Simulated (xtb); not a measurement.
# GFN0-xTB run of C2H5BrSeSi (SMILES [SeH][SiH2]/C=C\Br)

Aim: the vertical singlet–triplet gap of C2H5BrSeSi at GFN0-xTB, from 2 runs. 

Program for the calculation: xtb 6.7.1.

19 further runs of the same task are left out: 19 set aside as unsound or not needed.

### 1 The system as given

The species is C2H5BrSeSi (10 atoms), meant as a singlet with charge 0. As SMILES, `[SeH][SiH2]/C=C\Br`. The shape comes from GFN2-xTB, which is rough for such elements, and wasn't checked as a minimum. This is one conformer, not always the lowest.

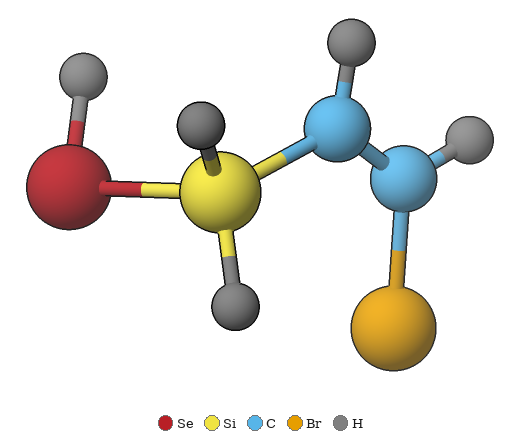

Viewed from a chosen angle; selenium red, silicon yellow, carbon blue, bromine amber, hydrogen grey.

### 2 Energy and gradient at GFN0-xTB

coord

```
$coord
     -3.405853394413     -2.357773491173      2.616495894896  se
      0.496468847462     -2.103227382186      0.744211942400  si
      1.134912818666      1.291722292488     -0.135247698739  c
      0.449962687535      2.414370788606     -2.259847883395  c
     -1.312055745589      0.756136114247     -4.892217477737  br
     -3.091837604284     -0.187026194554      4.218416730741  h
      0.351621340009     -3.809404408327     -1.404916887353  h
      2.422798967121     -2.825329528928      2.590342085331  h
      2.130704000038      2.448971673948      1.228548748142  h
      0.823259186193      4.371560135881     -2.705785454284  h
$end
```

On the command line:

```bash
$ xtb coord --gfn 0 -c 0 --grad > out.txt
```

What it wrote:

```text
* xtb version 6.7.1
[...]
          :  # basis functions                  48          :
[...]
          :  # electrons                        30          :
[...]
 Zeroth order Hamiltonian       ...        0 min,  0.000 sec ( 10.220%)
[...]
         ::                     SUMMARY                     ::
         :::::::::::::::::::::::::::::::::::::::::::::::::::::
         :: total energy             -15.703604399299 Eh    ::
         :: gradient norm              0.026927375416 Eh/a0 ::
         :: HOMO-LUMO gap              3.384222314295 eV    ::
         ::.................................................::
         :: H0 energy                -15.772251223518 Eh    ::
         :: repulsion energy           0.150711790521 Eh    ::
         :: electrostat energy        -0.078674278820 Eh    ::
         :: -> Gsolv                   0.000000000000 Eh    ::
         ::    -> Gsasa                0.000000000000 Eh    ::
         ::    -> Gshift               0.000000000000 Eh    ::
         :: dispersion energy         -0.003390687482 Eh    ::
         :: short-range corr.          0.000000000000 Eh    ::
         :: add. restraining           0.000000000000 Eh    ::
         :: total charge               0.000000000000 e     ::
         :::::::::::::::::::::::::::::::::::::::::::::::::::::
[...]
        15        2.0000           -0.4092685             -11.1368 (HOMO)
        16                         -0.2849006              -7.7525 (LUMO)
[...]
     #   Z          covCN         q      C6AA      α(0)
     1  34 se       1.797    -0.338   238.981    27.011
     2  14 si       3.617     0.546   136.376    21.632
     3   6 c        2.862    -0.374    40.947    10.455
     4   6 c        2.838     0.093    27.349     8.543
     5  35 br       1.013    -0.241   187.281    22.080
     6   1 h        0.925     0.154     1.368     1.829
     7   1 h        0.921    -0.035     3.749     3.028
     8   1 h        0.918    -0.069     4.604     3.356
     9   1 h        0.925     0.163     1.309     1.789
    10   1 h        0.927     0.102     1.766     2.078
[...]
     #   Z sym  total        # sym  WBO       # sym  WBO       # sym  WBO
 ---------------------------------------------------------------------------
     1  34 se   2.006 --     2 si   0.988     6 h    0.945
     2  14 si   3.856 --     1 se   0.988     3 c    0.937     8 h    0.880
                             7 h    0.880
     3   6 c    3.897 --     4 c    1.854     9 h    0.948     2 si   0.937
                             5 br   0.117
     4   6 c    3.955 --     3 c    1.854     5 br   1.091    10 h    0.950
     5  35 br   1.305 --     4 c    1.091     3 c    0.117
     6   1 h    0.982 --     1 se   0.945
     7   1 h    0.923 --     2 si   0.880
     8   1 h    0.918 --     2 si   0.880
     9   1 h    0.992 --     3 c    0.948
    10   1 h    0.990 --     4 c    0.950
 ---------------------------------------------------------------------------
[...]
          | TOTAL ENERGY              -15.703604399299 Eh   |
          | GRADIENT NORM               0.026927375416 Eh/α |
          | HOMO-LUMO GAP               3.384222314295 eV   |
           -------------------------------------------------
[...]
```

Standard error:

```text
normal termination of xtb
```

Run time: 0.042 s. Hardware: 1 thread of Intel Xeon Platinum 8488C (Sapphire Rapids), shared host.

### 3 The triplet

struc.xyz

```xyz
10

Se    -1.80230000    -1.24768000     1.38459000
Si     0.26272000    -1.11298000     0.39382000
C      0.60057000     0.68355000    -0.07157000
C      0.23811000     1.27763000    -1.19586000
Br    -0.69431000     0.40013000    -2.58885000
H     -1.63613000    -0.09897000     2.23229000
H      0.18607000    -2.01585000    -0.74345000
H      1.28209000    -1.49510000     1.37075000
H      1.12752000     1.29594000     0.65012000
H      0.43565000     2.31333000    -1.43184000
```

On the command line:

```bash
$ xtb struc.xyz --json --gfn0 --uhf 2 --grad --parallel 1 > run.log
```

What it wrote, shortened:

```text
* xtb version 6.7.1
[...]
[WARNING] Please study the warnings concerning your input carefully
-1- prog_main_parseArguments: The use of '--gfn0' is discouraged, please use '--gfn 0' next time
########################################################################
[...]
          :  # basis functions                  48          :
[...]
          :  # electrons                        30          :
[...]
 Zeroth order Hamiltonian       ...        0 min,  0.000 sec ( 10.260%)
[...]
         ::                     SUMMARY                     ::
         :::::::::::::::::::::::::::::::::::::::::::::::::::::
         :: total energy             -15.579471368802 Eh    ::
         :: gradient norm              0.157812723347 Eh/a0 ::
         :: HOMO-LUMO gap              1.101034222332 eV    ::
         ::.................................................::
         :: H0 energy                -15.648118193026 Eh    ::
         :: repulsion energy           0.150711790525 Eh    ::
         :: electrostat energy        -0.078674278820 Eh    ::
         :: -> Gsolv                   0.000000000000 Eh    ::
         ::    -> Gsasa                0.000000000000 Eh    ::
         ::    -> Gshift               0.000000000000 Eh    ::
         :: dispersion energy         -0.003390687482 Eh    ::
         :: short-range corr.          0.000000000000 Eh    ::
         :: add. restraining           0.000000000000 Eh    ::
         :: total charge              -0.000000000000 e     ::
         :::::::::::::::::::::::::::::::::::::::::::::::::::::
[...]
        16        1.0000           -0.2849006              -7.7525 (HOMO)
        17                         -0.2444383              -6.6515 (LUMO)
[...]
          | TOTAL ENERGY              -15.579471368802 Eh   |
          | GRADIENT NORM               0.157812723347 Eh/α |
          | HOMO-LUMO GAP               1.101034222332 eV   |
           -------------------------------------------------
[...]
```

Standard error:

```text
normal termination of xtb
```

Wall time 0.043 s (1 thread of Intel Xeon Platinum 8488C (Sapphire Rapids), shared host).

### 4 Summary of results

At GFN0-xTB:

```
                                        quantity         value
                           singlet: total energy  -15.70360 Eh
                          singlet: dipole moment        3.24 D
                            singlet: HOMO energy     -11.14 eV
                            singlet: LUMO energy      -7.75 eV
                          singlet: HOMO–LUMO gap       3.38 eV
                      singlet: dispersion energy  -8.90 kJ/mol
               singlet: largest force on an atom    0.620 eV/Å
         singlet: mean polarisability (D4 model)   101.8 bohr³
                           triplet: total energy  -15.57947 Eh
                          triplet: dipole moment        6.46 D
            triplet: HOMO energy (partly filled)      -7.75 eV
                            triplet: LUMO energy      -6.65 eV
                      triplet: dispersion energy  -8.90 kJ/mol
               triplet: largest force on an atom    5.709 eV/Å
         triplet: mean polarisability (D4 model)   101.8 bohr³
vertical energy of the triplet above the singlet      3.378 eV
```

What this shows: The method runs without spin polarisation, so open shells lack the exchange term that lowers high spin: such gaps come out too high and can have the wrong sign. The largest force (singlet) is 0.62 eV/Å: the shape isn't a stationary point for this species at this level. At this shape the triplet lies 3.38 eV (78 kcal/mol) above the singlet.
